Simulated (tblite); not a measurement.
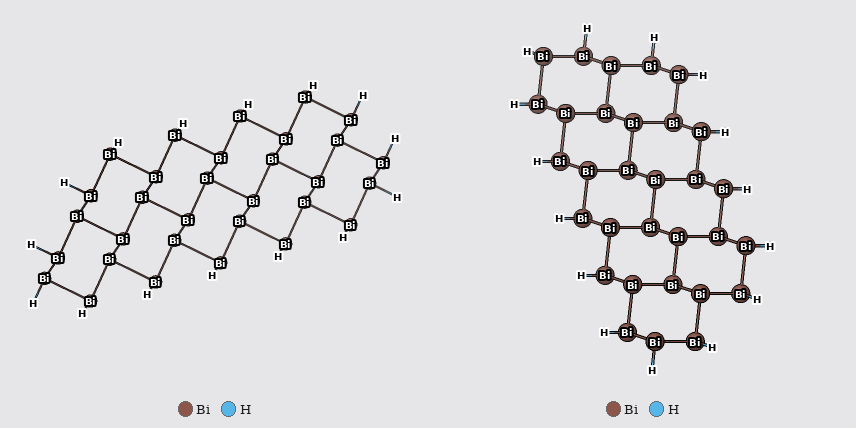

Both panels show the same species.

Geometry: a distorted geometry made from a computed force field structure, not a minimum.

Question: Give the formula.

Answer: Bi₃₁H₁₅, 46 atoms: 31 bismuth and 15 hydrogen.

Question: Write the SMILES.

Answer: [BiH]1[BiH][Bi]2[BiH][BiH][Bi]3[BiH][Bi]4[BiH][Bi]5[BiH][BiH][Bi]6[BiH][BiH][BiH][Bi]7[BiH][Bi]8[BiH][Bi]9[BiH][Bi]([BiH]1)[Bi]2[Bi]3[Bi]9[Bi]4[Bi]8[Bi]5[Bi]67

Cost: the GFN2-xTB geometry optimisation behind this (46 atoms in its input) took 1.7 s of wall time on 4 threads of Arm Neoverse V2, with a peak memory of 0.16 GiB. The host was shared with other jobs.
